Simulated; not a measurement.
# Simulated scanning tunnelling microscopy of Pd(210)

Constant-current images of Pd(210), simulated with PBEsol, 18 × 14 k-points in the plane, at a sample bias of −1.5 V and +1.5 V. Heights count from the topmost atom.

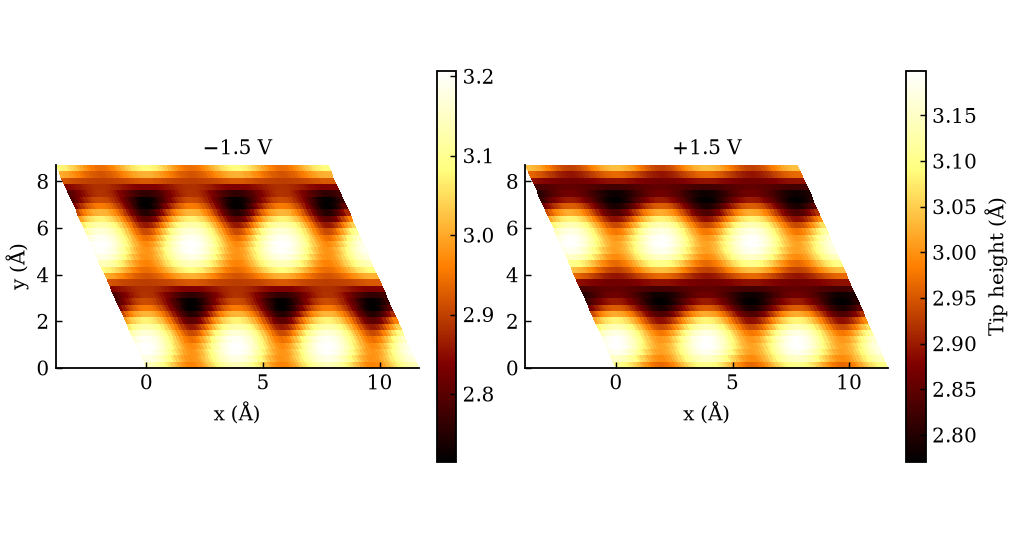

At −1.5 V, where electrons tunnel out of filled states of the sample, the tip stands highest over a Pd atom of the outermost layer, and its height varies by 0.49 Å. At +1.5 V, where electrons tunnel into empty states of the sample, the tip stands highest over a Pd atom of the outermost layer, and its height varies by 0.43 Å. Both polarities show the maximum at the same kind of site. The images rest on the density of states at the tip's centre (Tersoff–Hamann), without a real tip's shape or forces.

Run time: 5.4 min on 4 threads of Arm Neoverse V2, shared host (SCF and DOS, PBEsol, Pd, 11 atoms, k-mesh 18×14×1, cutoff 420 eV).
